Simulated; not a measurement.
A free Md atom in the configuration [Rn] 5f13 7s2 (high spin). It is put inside a hard spherical wall of varying radius. The calculation used the in-house radial solver at this level: scalar-relativistic Kohn-Sham, PBE, spin-polarised, spherical densities, point nucleus. Wanted, and plotted below: the pressure on the wall (left axis) and the energy above the free species (right axis).

The pressure grows from 0.0033 GPa at 12 bohr through 140 GPa at 4 bohr to 32000 GPa at 2 bohr, and the energy above the free species from 0.00527 eV through 19.9 eV to 628.7 eV. The pressure is −dE/dV with V = 4πR³/3.

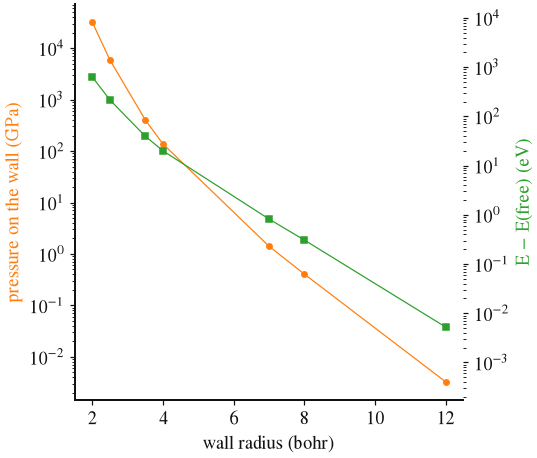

Time and hardware: 10 timed runs behind this needed 0.34 to 0.44 s of wall time each (median 0.41 s), on one thread (processor not recorded).
